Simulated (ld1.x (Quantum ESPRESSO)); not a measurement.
Ru (Z = 44), norm-conserving Troullier–Martins (Kleinman–Bylander form), made with ld1.x (Quantum ESPRESSO) 7.5 (PBE, scalar-relativistic). Core [Kr], reference 4d6 5s0 5p0 (charge +2). Waves: 5s (bound, empty): rc 2.60 bohr; 5p (bound, empty): rc 2.75 bohr; 4f channel at 0.45 Ry: rc 2.55 bohr; 4d (bound): rc 1.75 bohr. Local part: the d channel. Core correction: Bessel-smoothed model core, default radius (core density twice the valence density).

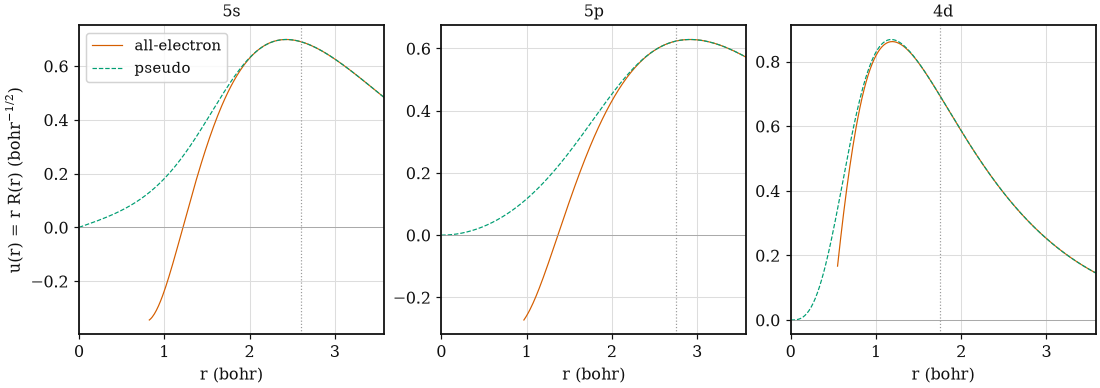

All-electron valence functions (solid) with their pseudo partners (dashed). Dotted lines mark the matching radii. The all-electron curves start outside the innermost oscillations, which aren't drawn.

Pseudo-waves: 5s has no node; 5p has no node; 4d has no node.

- Cutoffs needed: 50 Ry and 60 Ry (the cutoffs, on a coarse ladder, from which the occupation-weighted sum of valence levels, in a spherical-Bessel basis at the reference potential, stays within 10 and 1 mRy of its value at 400 Ry)
- Ghost test: ghost states below the valence levels: s at -112.0 eV, p at -41.0 eV (spherical-Bessel basis up to 400 Ry, 20 bohr box)
- Largest excitation error: -146 meV (all-electron minus pseudo) for 4d8 5s0 5p0, out of 7 test configurations

The run behind this took 1.7 s on one thread (processor not recorded).
